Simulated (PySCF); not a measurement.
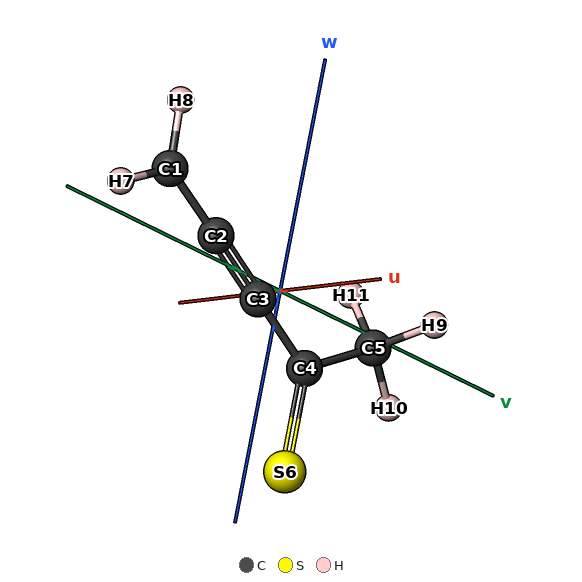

The lines u, v and w are the principal axes of the g tensor. The species is neutral and a spin doublet. The computed structure is the end point of a PBE0-D3(BJ)/def2-SVP optimisation. No frequency run is at hand to confirm it as a minimum. Level of theory: UKS B3LYP, IGLO-III on C S, pcH-1 on H, non-relativistic, mean-field spin-orbit, GIAO (PySCF 2.14.0). The run warned: orbitally degenerate or nearly so: second-order g, spin-orbit hyperfine and D do not apply.

Question. Along which axis does g lie farthest from the free-electron value?

Answer. Along w (nearly parallel to the C4–S6 bond): the shift is 66719 ppm.

Give the principal values and shifts.

```csv
axis,g,shift (ppm)
u,2.00213,−190
v,2.00859,6271
w,2.06904,66719
```

Cost: the PySCF run behind this (11 atoms in its input) took 1.7 min of wall time on one thread of Arm Neoverse N1, with a peak memory of 0.73 GiB. The host was shared with other jobs, which can slow a run.
